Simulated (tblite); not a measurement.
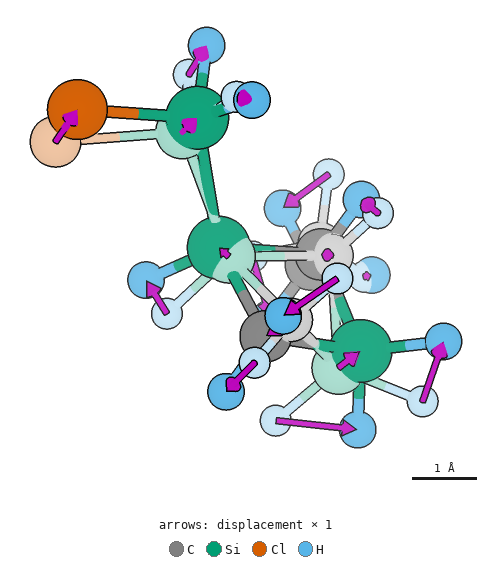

This is a relaxation of C$_{3}$H$_{11}$ClSi$_{3}$. The starting structure is drawn faded, the final one solid; purple arrows show the displacements, at their true length. The two geometries are superimposed by the best rigid fit.

A ball-and-stick model, seen from a free direction.

Level of theory: GFN2-xTB geometry optimisation, gas phase (tblite 0.8.0). 

> Which element moves most?

Hydrogen: up to 1.31 Å, against 0.74 Å for chlorine.

> What did the optimiser do to the structure, and how much energy did it gain?

The largest move after the best rigid fit is that of an H atom, 1.31 Å. By element the largest moves are H 1.31 Å, Cl 0.74 Å, C 0.52 Å, Si 0.47 Å. Near-neighbour distances that change, for instance: Si–Si 2.493 → 2.777 Å, Si–Si 2.193 → 2.309 Å, Cl–Si 2.096 → 2.028 Å, C–Si 1.877 → 1.935 Å. Among the angles between lasting bonds that change: C–C–H 117.6° → 107.6°, H–C–H 115.9° → 106.4°, Si–C–Si 83.4° → 92.5°. Among other motions, torsion angles change about C–Si by about 35°, C–Si by about 35°, C–Si by about 30°. Over 121 geometry steps the energy falls by 110.8 kJ/mol. Cost: 2.3 s on 1 thread of Arm Neoverse N1, with other jobs on the host.
